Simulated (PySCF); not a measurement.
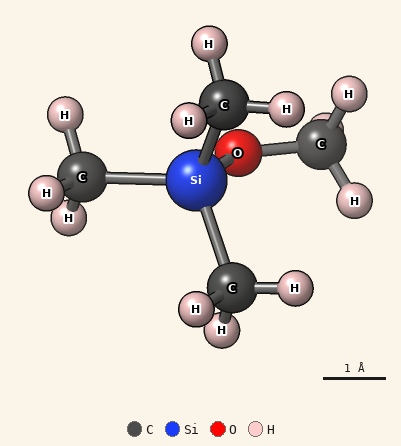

**Figure 1.** The input geometry (ball-and-stick view, seen at a tilt).

# Geometry relaxation of C$_{4}$H$_{12}$OSi

C$_{4}$H$_{12}$OSi, computed with PBE0-D3(BJ)/def2-SVP geometry optimisation, gas phase (PySCF 2.14.0).

### Log
```
step   0  E = -523.76894828  max force = 0.054142
step   1  E = -523.77775413  max force = 0.007555
step   2  E = -523.77815996  max force = 0.001956
step   3  E = -523.77822516  max force = 0.000799
step   4  E = -523.77825599  max force = 0.000644
step   5  E = -523.77827719  max force = 0.000640
step   6  E = -523.77829428  max force = 0.000669
step   7  E = -523.77830749  max force = 0.000618
step   8  E = -523.77831555  max force = 0.000450
step   9  E = -523.77831998  max force = 0.000253
optimisation converged
```

### Trajectory as extended XYZ (Å, eV, eV/Å), 10 frames, from step=0 to step=9
```
18
Properties=species:S:1:pos:R:3:forces:R:3 step=0 energy=-14252.47904
C    -1.2976   -1.3893    0.1646   -0.1378   1.6652  -0.2078
Si   -0.2645    0.1992   -0.1094   -1.0664   0.4614   0.3684
C    -1.0366    1.3586   -1.4128    0.8765  -0.0562   1.5405
C    -0.0208    1.0761    1.5780   -2.7841  -0.3416  -1.1599
O     1.1829   -0.1644   -0.7997    0.6487  -0.0726  -0.3949
C     2.1959   -0.9836   -0.3101   -0.4187   0.7440   0.3223
H    -2.3187   -1.1195    0.4708   -0.0930   0.0727   0.0178
H    -1.3752   -1.9418   -0.7583    0.0165  -0.5235  -0.6200
H    -0.8951   -2.0024    0.9457    0.4946  -0.6923   0.6688
H    -1.1297    0.8616   -2.3519   -0.1397  -0.6121  -1.0752
H    -2.0070    1.6943   -1.0804   -0.7372   0.2802   0.1286
H    -0.3930    2.2399   -1.5530    0.0277  -0.0039   0.0317
H     0.3478    0.4185    2.3164    0.8117  -1.1088   1.1486
H    -1.0228    1.4229    1.9778    0.7427  -0.2384  -0.4504
H     0.5949    1.9276    1.5013    1.1276   1.4009  -0.1404
H     2.6407   -0.5612    0.6101    0.1080  -0.1009   0.0028
H     1.8204   -1.9774   -0.0910   -0.0853  -0.7247   0.1889
H     2.9596   -1.0535   -1.0721    0.6081  -0.1494  -0.3697
18
Properties=species:S:1:pos:R:3:forces:R:3 step=1 energy=-14252.71866
C    -1.3023   -1.3399   -0.0835    0.0739  -0.0609   0.1014
Si   -0.2581    0.2233   -0.1310   -0.0445  -0.0602   0.0682
C    -1.0642    1.5009   -1.2320    0.1200  -0.1053  -0.1730
C    -0.0413    0.9065    1.6067    0.3885  -0.1238  -0.1162
O     1.2439   -0.1181   -0.8075   -0.2196   0.1572  -0.0090
C     2.2013   -0.9711   -0.2653    0.0688  -0.0691  -0.0720
H    -2.3366   -1.0981    0.2066   -0.0381   0.0111   0.0179
H    -1.3380   -1.8500   -1.0602    0.0394   0.0636   0.0262
H    -0.9145   -2.0547    0.6627   -0.0239   0.0016  -0.0684
H    -1.1983    1.0777   -2.2414   -0.0143   0.0719   0.0092
H    -2.0535    1.8130   -0.8602    0.0535  -0.0637   0.0527
H    -0.4319    2.3959   -1.3237    0.0125   0.0421  -0.0081
H     0.3881    0.1718    2.3058    0.0287  -0.0445  -0.0380
H    -1.0003    1.2172    2.0208   -0.3816   0.1353   0.1318
H     0.6235    1.7851    1.5975   -0.0145   0.0058  -0.0114
H     2.6332   -0.5778    0.6739   -0.0082   0.0039   0.0285
H     1.8060   -1.9850   -0.0561   -0.0119   0.0346   0.0034
H     3.0271   -1.0847   -0.9887   -0.0287   0.0003   0.0569
18
Properties=species:S:1:pos:R:3:forces:R:3 step=2 energy=-14252.72970
C    -1.2964   -1.3431   -0.0731   -0.0024  -0.0110   0.0787
Si   -0.2628    0.2244   -0.1271   -0.0458  -0.0100   0.0226
C    -1.0530    1.4967   -1.2417    0.0674  -0.0398  -0.1006
C    -0.0386    0.9049    1.6084   -0.0415   0.0340   0.0446
O     1.2338   -0.1052   -0.8092   -0.0102   0.0559  -0.0406
C     2.1877   -0.9646   -0.2688    0.0044  -0.0375   0.0160
H    -2.3328   -1.1091    0.2202    0.0039  -0.0088  -0.0009
H    -1.3263   -1.8417   -1.0542    0.0061   0.0227  -0.0173
H    -0.9034   -2.0630    0.6631   -0.0009  -0.0069  -0.0242
H    -1.1897    1.0823   -2.2534   -0.0085   0.0225   0.0100
H    -2.0400    1.8027   -0.8627   -0.0109   0.0014   0.0208
H    -0.4216    2.3943   -1.3303   -0.0078  -0.0026   0.0207
H     0.3986    0.1640    2.2967   -0.0046  -0.0127  -0.0192
H    -1.0094    1.2174    2.0317    0.0687  -0.0207  -0.0244
H     0.6240    1.7851    1.5964   -0.0156   0.0070   0.0032
H     2.6068   -0.5818    0.6813    0.0015  -0.0043   0.0051
H     1.7852   -1.9773   -0.0727    0.0042  -0.0006   0.0007
H     3.0222   -1.0740   -0.9802   -0.0079   0.0114   0.0047
18
Properties=species:S:1:pos:R:3:forces:R:3 step=3 energy=-14252.73147
C    -1.2916   -1.3450   -0.0664   -0.0098   0.0052   0.0361
Si   -0.2653    0.2268   -0.1249   -0.0297   0.0080   0.0126
C    -1.0494    1.4946   -1.2485    0.0092  -0.0181  -0.0321
C    -0.0393    0.9082    1.6103   -0.0270   0.0334   0.0070
O     1.2315   -0.0964   -0.8080    0.0411  -0.0009  -0.0171
C     2.1801   -0.9644   -0.2698   -0.0038  -0.0123   0.0130
H    -2.3288   -1.1186    0.2300    0.0060  -0.0075  -0.0011
H    -1.3197   -1.8351   -1.0518   -0.0069   0.0065  -0.0162
H    -0.8929   -2.0684    0.6624    0.0085  -0.0070  -0.0088
H    -1.1849    1.0844   -2.2614   -0.0014   0.0008   0.0043
H    -2.0369    1.7991   -0.8686   -0.0101   0.0128   0.0000
H    -0.4187    2.3931   -1.3314   -0.0021  -0.0021   0.0183
H     0.4022    0.1645    2.2926   -0.0019  -0.0039  -0.0084
H    -1.0087    1.2159    2.0368    0.0290  -0.0160  -0.0028
H     0.6190    1.7914    1.5990   -0.0047  -0.0001   0.0034
H     2.5904   -0.5957    0.6899   -0.0022  -0.0015  -0.0010
H     1.7760   -1.9796   -0.0916   -0.0003  -0.0012  -0.0042
H     3.0210   -1.0628   -0.9745    0.0060   0.0038  -0.0032
18
Properties=species:S:1:pos:R:3:forces:R:3 step=4 energy=-14252.73231
C    -1.2847   -1.3462   -0.0612   -0.0034   0.0074  -0.0049
Si   -0.2660    0.2305   -0.1230   -0.0067   0.0100   0.0021
C    -1.0492    1.4930   -1.2532   -0.0231  -0.0015   0.0145
C    -0.0416    0.9148    1.6115   -0.0118   0.0215  -0.0157
O     1.2333   -0.0882   -0.8049    0.0331  -0.0215   0.0060
C     2.1747   -0.9675   -0.2707   -0.0101   0.0026   0.0033
H    -2.3220   -1.1286    0.2406    0.0031  -0.0023   0.0047
H    -1.3143   -1.8282   -1.0510   -0.0111  -0.0013  -0.0039
H    -0.8775   -2.0730    0.6592    0.0096  -0.0046  -0.0028
H    -1.1807    1.0849   -2.2670    0.0055  -0.0063  -0.0021
H    -2.0386    1.7969   -0.8760    0.0015   0.0064  -0.0089
H    -0.4199    2.3928   -1.3295    0.0027   0.0015   0.0046
H     0.4056    0.1701    2.2887    0.0040   0.0009   0.0028
H    -1.0106    1.2148    2.0420   -0.0002  -0.0097   0.0061
H     0.6112    1.8018    1.6011    0.0018  -0.0027   0.0020
H     2.5725   -0.6180    0.7013   -0.0009  -0.0011  -0.0005
H     1.7672   -1.9855   -0.1177    0.0009  -0.0011  -0.0050
H     3.0247   -1.0526   -0.9661    0.0052   0.0019  -0.0024
18
Properties=species:S:1:pos:R:3:forces:R:3 step=5 energy=-14252.73289
C    -1.2761   -1.3473   -0.0575    0.0007   0.0057  -0.0294
Si   -0.2658    0.2348   -0.1210    0.0143   0.0046  -0.0066
C    -1.0506    1.4918   -1.2562   -0.0255   0.0117   0.0329
C    -0.0454    0.9234    1.6123   -0.0007   0.0027  -0.0183
O     1.2373   -0.0798   -0.7997    0.0050  -0.0242   0.0225
C     2.1698   -0.9725   -0.2716   -0.0067   0.0113  -0.0089
H    -2.3124   -1.1385    0.2532    0.0011   0.0013   0.0106
H    -1.3111   -1.8216   -1.0512   -0.0101  -0.0039   0.0053
H    -0.8580   -2.0773    0.6532    0.0066  -0.0017   0.0004
H    -1.1752    1.0840   -2.2708    0.0084  -0.0062  -0.0052
H    -2.0426    1.7939   -0.8841    0.0058  -0.0026  -0.0087
H    -0.4235    2.3937   -1.3265    0.0030   0.0016  -0.0077
H     0.4095    0.1802    2.2863    0.0068   0.0050   0.0081
H    -1.0152    1.2133    2.0465   -0.0147  -0.0029   0.0073
H     0.6005    1.8153    1.6024    0.0027  -0.0016  -0.0010
H     2.5523   -0.6476    0.7150   -0.0010  -0.0008   0.0012
H     1.7597   -1.9937   -0.1509    0.0006   0.0000  -0.0035
H     3.0310   -1.0404   -0.9553    0.0038   0.0000   0.0011
18
Properties=species:S:1:pos:R:3:forces:R:3 step=6 energy=-14252.73335
C    -1.2670   -1.3482   -0.0552    0.0004   0.0030  -0.0344
Si   -0.2647    0.2390   -0.1188    0.0265  -0.0014  -0.0116
C    -1.0521    1.4907   -1.2579   -0.0096   0.0174   0.0285
C    -0.0506    0.9325    1.6131    0.0059  -0.0159  -0.0075
O     1.2425   -0.0716   -0.7925   -0.0205  -0.0166   0.0246
C     2.1661   -0.9782   -0.2729   -0.0004   0.0130  -0.0124
H    -2.3007   -1.1474    0.2688    0.0006   0.0027   0.0130
H    -1.3116   -1.8154   -1.0520   -0.0062  -0.0030   0.0087
H    -0.8365   -2.0815    0.6447    0.0026   0.0005   0.0017
H    -1.1675    1.0820   -2.2733    0.0061  -0.0033  -0.0048
H    -2.0476    1.7892   -0.8925    0.0041  -0.0088  -0.0043
H    -0.4285    2.3956   -1.3238    0.0007   0.0006  -0.0128
H     0.4135    0.1941    2.2862    0.0061   0.0073   0.0072
H    -1.0226    1.2108    2.0500   -0.0168   0.0030   0.0037
H     0.5865    1.8306    1.6027    0.0000   0.0018  -0.0038
H     2.5298   -0.6822    0.7298   -0.0007  -0.0012   0.0025
H     1.7551   -2.0027   -0.1903    0.0007   0.0002  -0.0012
H     3.0402   -1.0253   -0.9418    0.0005   0.0005   0.0029
18
Properties=species:S:1:pos:R:3:forces:R:3 step=7 energy=-14252.73371
C    -1.2598   -1.3488   -0.0541   -0.0022   0.0002  -0.0219
Si   -0.2631    0.2418   -0.1167    0.0252  -0.0034  -0.0107
C    -1.0525    1.4896   -1.2587    0.0106   0.0144   0.0100
C    -0.0567    0.9397    1.6142    0.0066  -0.0244   0.0072
O     1.2474   -0.0648   -0.7848   -0.0318  -0.0070   0.0150
C     2.1646   -0.9828   -0.2745    0.0073   0.0096  -0.0086
H    -2.2894   -1.1537    0.2863    0.0010   0.0023   0.0103
H    -1.3173   -1.8099   -1.0530   -0.0020  -0.0004   0.0063
H    -0.8172   -2.0855    0.6350   -0.0002   0.0012   0.0010
H    -1.1580    1.0792   -2.2746    0.0006  -0.0002  -0.0018
H    -2.0519    1.7828   -0.9003   -0.0004  -0.0094   0.0006
H    -0.4333    2.3977   -1.3222   -0.0024  -0.0002  -0.0093
H     0.4168    0.2086    2.2889    0.0029   0.0065   0.0023
H    -1.0318    1.2069    2.0517   -0.0093   0.0056  -0.0016
H     0.5705    1.8448    1.6018   -0.0036   0.0049  -0.0045
H     2.5087   -0.7157    0.7432   -0.0011  -0.0010   0.0023
H     1.7558   -2.0106   -0.2301    0.0001   0.0004   0.0003
H     3.0514   -1.0074   -0.9280   -0.0013   0.0008   0.0032
18
Properties=species:S:1:pos:R:3:forces:R:3 step=8 energy=-14252.73393
C    -1.2574   -1.3491   -0.0541   -0.0034  -0.0010  -0.0040
Si   -0.2618    0.2422   -0.1156    0.0127  -0.0007  -0.0048
C    -1.0515    1.4887   -1.2589    0.0188   0.0057  -0.0064
C    -0.0613    0.9421    1.6151    0.0036  -0.0179   0.0127
O     1.2501   -0.0620   -0.7799   -0.0231  -0.0022   0.0003
C     2.1660   -0.9841   -0.2756    0.0095   0.0043   0.0004
H    -2.2827   -1.1555    0.3002    0.0012   0.0010   0.0044
H    -1.3267   -1.8063   -1.0538    0.0000   0.0016   0.0014
H    -0.8071   -2.0886    0.6271   -0.0006   0.0004  -0.0009
H    -1.1509    1.0770   -2.2751   -0.0034   0.0013   0.0010
H    -2.0537    1.7769   -0.9049   -0.0033  -0.0052   0.0027
H    -0.4359    2.3993   -1.3220   -0.0035  -0.0001  -0.0016
H     0.4187    0.2175    2.2923   -0.0001   0.0031  -0.0019
H    -1.0390    1.2024    2.0514   -0.0008   0.0039  -0.0039
H     0.5581    1.8525    1.6004   -0.0047   0.0048  -0.0025
H     2.4966   -0.7344    0.7510   -0.0011  -0.0005   0.0010
H     1.7619   -2.0145   -0.2550   -0.0001   0.0002   0.0004
H     3.0608   -0.9923   -0.9184   -0.0016   0.0014   0.0016
18
Properties=species:S:1:pos:R:3:forces:R:3 step=9 energy=-14252.73405
C    -1.2589   -1.3491   -0.0548   -0.0025  -0.0006   0.0063
Si   -0.2613    0.2409   -0.1158    0.0011   0.0029   0.0015
C    -1.0501    1.4880   -1.2591    0.0130  -0.0015  -0.0109
C    -0.0632    0.9404    1.6153    0.0001  -0.0049   0.0078
O     1.2504   -0.0627   -0.7791   -0.0080  -0.0033  -0.0084
C     2.1688   -0.9825   -0.2753    0.0066   0.0019   0.0061
H    -2.2811   -1.1544    0.3077    0.0007  -0.0002  -0.0001
H    -1.3358   -1.8041   -1.0548    0.0001   0.0019  -0.0019
H    -0.8056   -2.0908    0.6220    0.0004  -0.0007  -0.0022
H    -1.1479    1.0762   -2.2754   -0.0034   0.0012   0.0018
H    -2.0534    1.7733   -0.9061   -0.0029  -0.0006   0.0022
H    -0.4365    2.4000   -1.3223   -0.0026   0.0003   0.0034
H     0.4194    0.2191    2.2941   -0.0012  -0.0001  -0.0027
H    -1.0424    1.1982    2.0502    0.0031   0.0002  -0.0027
H     0.5522    1.8537    1.5993   -0.0031   0.0022   0.0002
H     2.4937   -0.7363    0.7540   -0.0009   0.0000  -0.0001
H     1.7696   -2.0149   -0.2614    0.0000   0.0001  -0.0003
H     3.0663   -0.9831   -0.9143   -0.0006   0.0011   0.0002
```

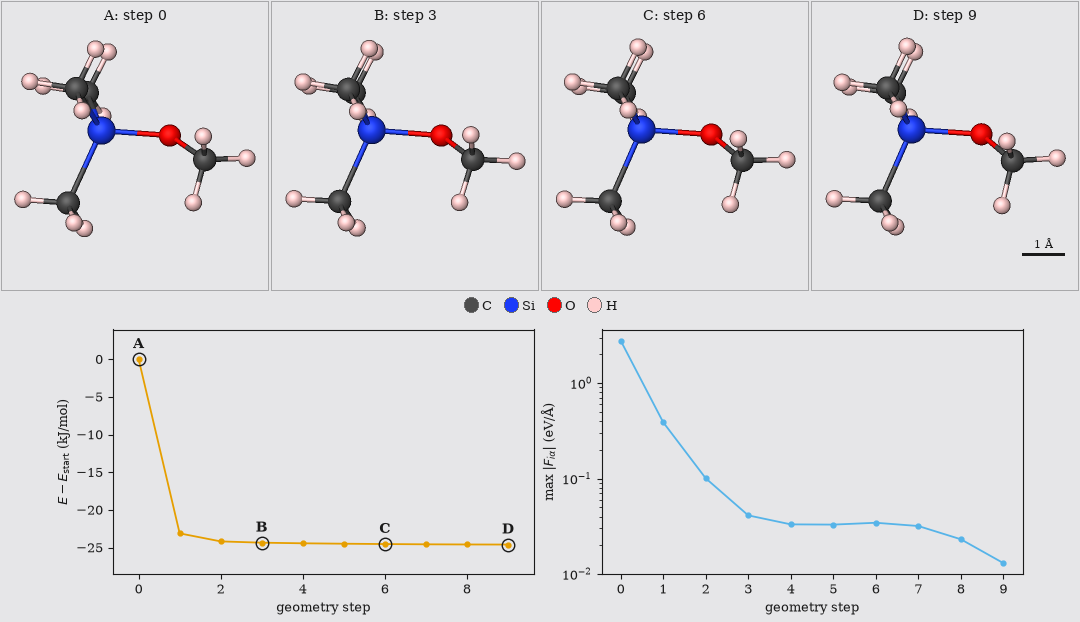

**Figure 2.** Frames of the relaxation (ball-and-stick view, seen at a tilt) above the curves, on which the letters mark them (steps are counted from 0).

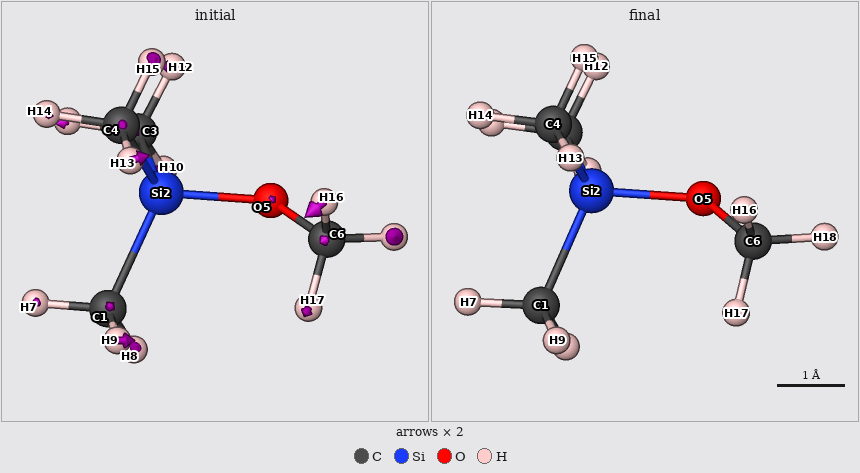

**Figure 3.** Before (left) and after (right) the relaxation, at one scale (ball-and-stick view, seen at a tilt). The pink arrows give the displacements, magnified 2 times. The atom that moves furthest after the best rigid fit is H16 (0.21 Å). Largest moves by element: H 0.21 Å, C 0.08 Å, O 0.05 Å, Si 0.04 Å. Among the contacts that change: C4–H15 1.054 → 1.101 Å, C4–H13 1.055 → 1.102 Å, Si2–C3 1.908 → 1.867 Å, Si2–C4 1.917 → 1.878 Å. Among the angles that change: Si2–O5–C6 128.5° → 124.7°, C3–Si2–O5 101.8° → 105.0°, H13–C4–H14 104.6° → 107.4°. The energy falls by 24.6 kJ/mol in 9 geometry steps. Largest force component: 2.8 eV/Å at the start, 0.013 eV/Å at the end. (Atoms are counted from 1 in the order of the input.)

This output came from the following input.

### Input
```
{"job": {"xc": "PBE0", "basis": "def2-SVP", "d3": "d3bj", "grid": 2, "kind": "geom", "shake": 0.01}, "charge": 0, "multiplicity": 1}
C     -1.297648    -1.389292     0.164623
Si    -0.264473     0.199211    -0.109416
C     -1.036595     1.358573    -1.412823
C     -0.020781     1.076055     1.578012
O      1.182918    -0.164388    -0.799741
C      2.195900    -0.983601    -0.310077
H     -2.318713    -1.119496     0.470763
H     -1.375238    -1.941750    -0.758318
H     -0.895075    -2.002370     0.945676
H     -1.129660     0.861601    -2.351901
H     -2.007012     1.694296    -1.080426
H     -0.393004     2.239881    -1.553018
H      0.347850     0.418548     2.316404
H     -1.022829     1.422906     1.977794
H      0.594950     1.927635     1.501336
H      2.640670    -0.561208     0.610111
H      1.820355    -1.977422    -0.090983
H      2.959610    -1.053538    -1.072100
```

The first line tells a small driver script what to run in PySCF; the rest is the geometry in Å.

Launch command:
```bash
OMP_NUM_THREADS=1 python <driver script> task.json out
```

### Key numbers

- outcome: converged
- total energy: −523.778320 hartree
- dipole moment: 1.10 D
- point group: C1
- hardware: 1 CPU thread, shared host
- wall time: 2.3 min
- peak memory: 0.82 GiB

Hardware: one thread of Arm Neoverse V2. The machine was shared with other jobs.
